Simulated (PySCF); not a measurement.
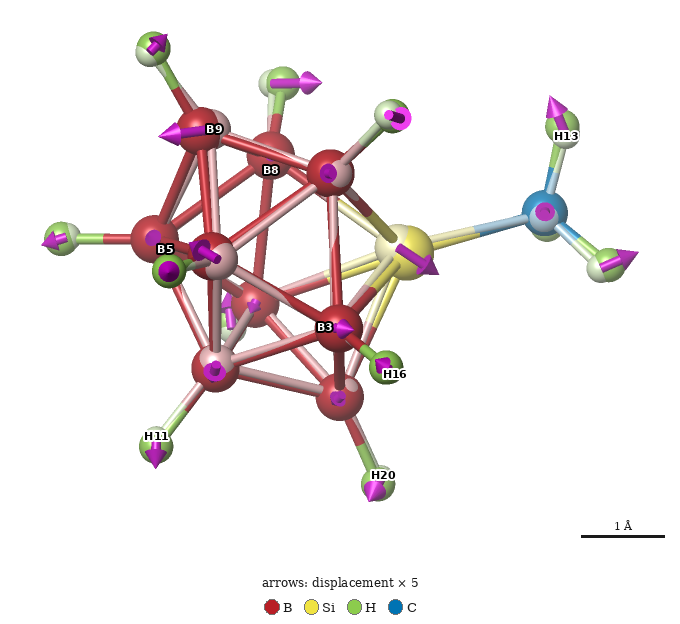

A relaxation of CH12B9Si (charge −1). The starting structure is drawn faded, the final one solid; purple arrows show the displacements, 5 times their true length. The two geometries are superimposed by the best rigid fit.

A ball-and-stick model, seen at a tilt.

The start comes from GFN2-xTB. Its atoms were then displaced at random by about 0.03 Å.

Computed with PBE0-D3(BJ)/def2-SVP geometry optimisation, gas phase (PySCF). 

Q: What happened in the run?

A: An H atom moves most after the best rigid fit: 0.16 Å. Largest moves by element: H 0.16 Å, B 0.14 Å, Si 0.13 Å, C 0.06 Å. Among the contacts that change: B–B 1.961 → 1.838 Å, B–Si 1.936 → 2.046 Å, B–B 1.712 → 1.819 Å, B–B 1.813 → 1.707 Å. Bond angles that change, for instance: B–B–H 120.9° → 130.8°, B–B–H 125.5° → 115.9°, B–B–H 121.7° → 130.6°. After 13 geometry steps the energy has fallen by 134.0 kJ/mol.

Limits of the set-up: the basis has no diffuse functions, which an anion needs.

The PBE0-D3(BJ)/def2-SVP geometry optimisation behind this (23 atoms in its input) needed 7.2 min of wall time on one thread of Intel Xeon Platinum 8488C, with a peak memory of 1.2 GiB. The host was shared, so the time is rough.
